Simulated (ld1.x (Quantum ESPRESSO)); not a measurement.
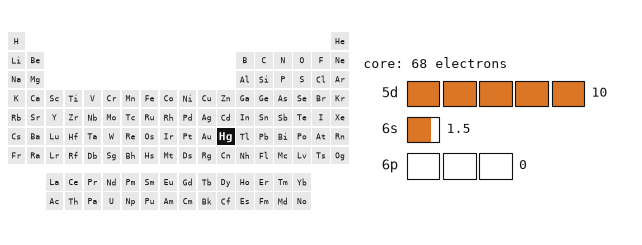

*Left, the place of mercury in the periodic table; right, the valence shells of the reference configuration: a box for each of the 2l + 1 orbitals, shaded by the share of the shell that is filled, with the electron count at the right. The shells are those of the unaltered input.*

# Hg: pseudopotential generation

- system: mercury (Hg, Z = 80), core [Xe] 4f14, reference valence 5d10 6s1.5 6p0 (an ion of charge +0.5), valence charge 12. (This line and the method describe the unaltered input from which the odd one was made.)
- method: RRKJ potential, LDA (PZ), scalar-relativistic, made with ld1.x (Quantum ESPRESSO) 7.5

**Input**
```
 &input
   title='Hg', zed=80., rel=1, dft='PZ', iswitch=3,
   config='[Xe] 4f14 5d10 6s1.5 6p0',
   nld=3, rlderiv=3.30, eminld=-3.0, emaxld=5.0, deld=0.02
 /
 &inputp
   pseudotype=1, tm=.false., rho0=0.02, lloc=-1, rcloc=1.65,
   nlcc=.true.,
   file_pseudopw='Hg.UPF', file_wfcaegen='ae.wfc', file_wfcncgen='nc.wfc', file_beta='beta', file_chi='chi'
 /
3
6S  1  0   1.50   0.00  2.05  2.05  0.0
6P  2  1   0.00   0.00  3.05  3.05  0.0
5D  3  2  10.00   0.00  1.45  1.45  0.0
 &test
   configts(1)='5d10 6s1.5 6p0'
 /
```

Hardware: 1 CPU thread, shared host.

Run as:
```bash
ld1.x < Hg.in > Hg.out
```

**The program's output**
```
     Program LD1 v.7.5
     --------------------------- All-electron run ----------------------------

     Hg
     scalar relativistic calculation

     atomic number is 80.00
     dft =PZ   lsd =0 sic =0 latt =0  beta=0.20 tr2=1.0E-14
     Exchange-correlation= PZ
                           (   1   1   0   0   0   0   0)
     mesh =1279 r(mesh) =  98.78773 a.u. xmin = -7.00 dx = 0.01250
     1 Ry =  13.60569312 eV, c = 137.03599908

     n l     nl                  e(Ry)          e(Ha)          e(eV)
     1 0     1S 1( 2.00)     -6109.6689     -3054.8345    -83126.2804
     2 0     2S 1( 2.00)     -1083.1879      -541.5940    -14737.5227
     2 1     2P 1( 6.00)      -934.3369      -467.1685    -12712.3015
     3 0     3S 1( 2.00)      -257.2661      -128.6331     -3500.2839
     3 1     3P 1( 6.00)      -214.2733      -107.1367     -2915.3372
     4 0     4S 1( 2.00)       -56.7677       -28.3838      -772.3636
     4 1     4P 1( 6.00)       -42.6704       -21.3352      -580.5604
     3 2     3D 1(10.00)      -169.0015       -84.5008     -2299.3826
     5 0     5S 1( 2.00)        -9.0388        -4.5194      -122.9793
     5 1     5P 1( 6.00)        -5.2325        -2.6163       -71.1923
     4 2     4D 1(10.00)       -25.9522       -12.9761      -353.0977
     4 3     4F 1(14.00)        -7.4042        -3.7021      -100.7399
     5 2     5D 1(10.00)        -1.0619        -0.5310       -14.4484
     6 0     6S 1( 1.50)        -0.8097        -0.4048       -11.0162
     6 1     6P 1( 0.00)        -0.3144        -0.1572        -4.2780

     final scf error:  1.3E-15 reached in  32 iterations

     Etot =  -39223.631074 Ry,  -19611.815537 Ha, -533664.687569 eV

     Ekin =   44032.884697 Ry,   22016.442349 Ha,  599097.916510 eV
     Encl =  -97720.746674 Ry,  -48860.373337 Ha,-1329558.490995 eV
     Eh   =   15183.224633 Ry,    7591.612316 Ha,  206578.294968 eV
     Exc  =    -718.993730 Ry,    -359.496865 Ha,   -9782.408053 eV

     normalization and overlap integrals

     s(1S/1S) =  1.000000  <r> =   0.0166  <r2> =    0.0004  r(max) =   0.0102
     s(2S/2S) =  1.000000  <r> =   0.0700  <r2> =    0.0058  r(max) =   0.0589
     s(2P/2P) =  1.000000  <r> =   0.0633  <r2> =    0.0049  r(max) =   0.0488
     s(3S/3S) =  1.000000  <r> =   0.1808  <r2> =    0.0374  r(max) =   0.1662
     s(3P/3P) =  1.000000  <r> =   0.1822  <r2> =    0.0385  r(max) =   0.1662
     s(4S/4S) =  1.000000  <r> =   0.3994  <r2> =    0.1801  r(max) =   0.3746
     s(4P/4P) =  1.000000  <r> =   0.4258  <r2> =    0.2060  r(max) =   0.3938
     s(3D/3D) =  1.000000  <r> =   0.1651  <r2> =    0.0319  r(max) =   0.1361
     s(5S/5S) =  1.000000  <r> =   0.9004  <r2> =    0.9096  r(max) =   0.8232
     s(5P/5P) =  1.000000  <r> =   1.0387  <r2> =    1.2206  r(max) =   0.9212
     s(4D/4D) =  1.000000  <r> =   0.4492  <r2> =    0.2331  r(max) =   0.4037
     s(4F/4F) =  1.000000  <r> =   0.4826  <r2> =    0.2811  r(max) =   0.3653
     s(5D/5D) =  1.000000  <r> =   1.4873  <r2> =    2.6295  r(max) =   1.1682
     s(6S/6S) =  1.000000  <r> =   2.5772  <r2> =    7.5615  r(max) =   2.1554
     s(6P/6P) =  1.000000  <r> =   3.7023  <r2> =   15.8701  r(max) =   2.9831

     ------------------------ End of All-electron run ------------------------

     --------------------- Generating NC pseudopotential ---------------------

      Generating local potential from pseudized AE potential:
      Matching radius rcloc =   1.6500

      Local pseudo, rcloc= 1.637 Estimated cut-off energy=     9.35 Ry

      Computing core charge for nlcc:

       r > 0.97 : true rho core
       r < 0.97 : rho core = a sin(br)/r    a=  23.75  b=   2.56

      Integrated core pseudo-charge :  13.96

      Wfc   6S  rcut= 2.050  Estimated cut-off energy=       10.31 Ry
      Using 4 Bessel functions for this wfc, rho(0) = 0.020
      This function has    0 nodes for 0 < r <    2.050

      Wfc   6P  rcut= 3.059  Estimated cut-off energy=       18.59 Ry
      This function has    0 nodes for 0 < r <    3.059

      Wfc   5D  rcut= 1.445  Estimated cut-off energy=      111.45 Ry
      This function has    0 nodes for 0 < r <    1.445

     ------------------- End of pseudopotential generation -------------------

     --------------------------- All-electron run ----------------------------

     Hg
     scalar relativistic calculation

     atomic number is 80.00
     dft =PZ   lsd =0 sic =0 latt =0  beta=0.20 tr2=1.0E-14
     Exchange-correlation= PZ
                           (   1   1   0   0   0   0   0)
     mesh =1279 r(mesh) =  98.78773 a.u. xmin = -7.00 dx = 0.01250
     1 Ry =  13.60569312 eV, c = 137.03599908

     n l     nl                  e(Ry)          e(Ha)          e(eV)
     1 0     1S 1( 2.00)     -6109.6689     -3054.8345    -83126.2804
     2 0     2S 1( 2.00)     -1083.1879      -541.5940    -14737.5227
     2 1     2P 1( 6.00)      -934.3369      -467.1685    -12712.3015
     3 0     3S 1( 2.00)      -257.2661      -128.6331     -3500.2839
     3 1     3P 1( 6.00)      -214.2733      -107.1367     -2915.3372
     4 0     4S 1( 2.00)       -56.7677       -28.3838      -772.3636
     4 1     4P 1( 6.00)       -42.6704       -21.3352      -580.5604
     3 2     3D 1(10.00)      -169.0015       -84.5008     -2299.3826
     5 0     5S 1( 2.00)        -9.0388        -4.5194      -122.9793
     5 1     5P 1( 6.00)        -5.2325        -2.6163       -71.1923
     4 2     4D 1(10.00)       -25.9522       -12.9761      -353.0977
     4 3     4F 1(14.00)        -7.4042        -3.7021      -100.7399
     5 2     5D 1(10.00)        -1.0619        -0.5310       -14.4484
     6 0     6S 1( 1.50)        -0.8097        -0.4048       -11.0162
     6 1     6P 1( 0.00)        -0.3144        -0.1572        -4.2780

     final scf error:  1.3E-15 reached in  32 iterations

     Etot =  -39223.631074 Ry,  -19611.815537 Ha, -533664.687569 eV

     Ekin =   44032.884697 Ry,   22016.442349 Ha,  599097.916510 eV
     Encl =  -97720.746674 Ry,  -48860.373337 Ha,-1329558.490995 eV
     Eh   =   15183.224633 Ry,    7591.612316 Ha,  206578.294968 eV
     Exc  =    -718.993730 Ry,    -359.496865 Ha,   -9782.408053 eV

     normalization and overlap integrals

     s(1S/1S) =  1.000000  <r> =   0.0166  <r2> =    0.0004  r(max) =   0.0102
     s(2S/2S) =  1.000000  <r> =   0.0700  <r2> =    0.0058  r(max) =   0.0589
     s(2P/2P) =  1.000000  <r> =   0.0633  <r2> =    0.0049  r(max) =   0.0488
     s(3S/3S) =  1.000000  <r> =   0.1808  <r2> =    0.0374  r(max) =   0.1662
     s(3P/3P) =  1.000000  <r> =   0.1822  <r2> =    0.0385  r(max) =   0.1662
     s(4S/4S) =  1.000000  <r> =   0.3994  <r2> =    0.1801  r(max) =   0.3746
     s(4P/4P) =  1.000000  <r> =   0.4258  <r2> =    0.2060  r(max) =   0.3938
     s(3D/3D) =  1.000000  <r> =   0.1651  <r2> =    0.0319  r(max) =   0.1361
     s(5S/5S) =  1.000000  <r> =   0.9004  <r2> =    0.9096  r(max) =   0.8232
     s(5P/5P) =  1.000000  <r> =   1.0387  <r2> =    1.2206  r(max) =   0.9212
     s(4D/4D) =  1.000000  <r> =   0.4492  <r2> =    0.2331  r(max) =   0.4037
     s(4F/4F) =  1.000000  <r> =   0.4826  <r2> =    0.2811  r(max) =   0.3653
     s(5D/5D) =  1.000000  <r> =   1.4873  <r2> =    2.6295  r(max) =   1.1682
     s(6S/6S) =  1.000000  <r> =   2.5772  <r2> =    7.5615  r(max) =   2.1554
     s(6P/6P) =  1.000000  <r> =   3.7023  <r2> =   15.8701  r(max) =   2.9831

     ------------------------ End of All-electron run ------------------------

     Computing logarithmic derivative in   3.31760
     Computing logarithmic derivative in   3.31760
     Computing the partial wave expansion
     R is outside the sphere for l=    0 j= 0.00
     R is outside the sphere for l=    1 j= 0.00
     R is outside the sphere for l=    2 j= 0.00

     ---------------------- Testing the pseudopotential ----------------------

     Hg
     scalar relativistic calculation

     atomic number is 80.00   valence charge is 12.00
     dft =PZ   lsd =0 sic =0 latt =0  beta=0.20 tr2=1.0E-14
     mesh =1279 r(mesh) =  98.78773 xmin = -7.00 dx = 0.01250

     n l     nl             e AE (Ry)        e PS (Ry)    De AE-PS (Ry)
     3 2     5D   1(10.00)       -1.06194       -1.06195        0.00001
     1 0     6S   1( 1.50)       -0.80967       -0.80967        0.00000
     2 1     6P   1( 0.00)       -0.31443       -0.31443        0.00000

     eps = 2.2E-16  iter =  4

     Etot =  -39223.631074 Ry,  -19611.815537 Ha, -533664.687569 eV
     Etotps =  -110.028372 Ry,     -55.014186 Ha,   -1497.012270 eV

     Ekin =      56.135358 Ry,      28.067679 Ha,     763.760454 eV
     Encl =    -194.150563 Ry,     -97.075282 Ha,   -2641.552984 eV
     Ehrt =      73.978443 Ry,      36.989221 Ha,    1006.527987 eV
     Ecxc =     -42.950969 Ry,     -21.475485 Ha,    -584.377710 eV
     (Ecc =     -26.166592 Ry,     -13.083296 Ha,    -356.014614 eV)
     Epseu=      -3.040640 Ry,      -1.520320 Ha,     -41.370017 eV

     ---------------------- End of pseudopotential test ----------------------
```

**Outcome**

| quantity | value |
| --- | --- |
| outcome | generated |
| wall time | 0.97 s |

**What is odd here**

This input holds a deliberate oddity: pseudotype changed from 2 to 1. The program ran to the end. The all-electron atom is untouched: its total energy equals that from the unaltered input (−39223.6311 Ry). The pseudo-atom's energy and levels in the reference configuration are also those from the unaltered input, so the oddity leaves no trace there. The pseudo-atom meets the occupied all-electron levels that the test lists within 0.00001 Ry. No test for ghost states or cutoffs was run on this potential, so its soundness isn't shown.
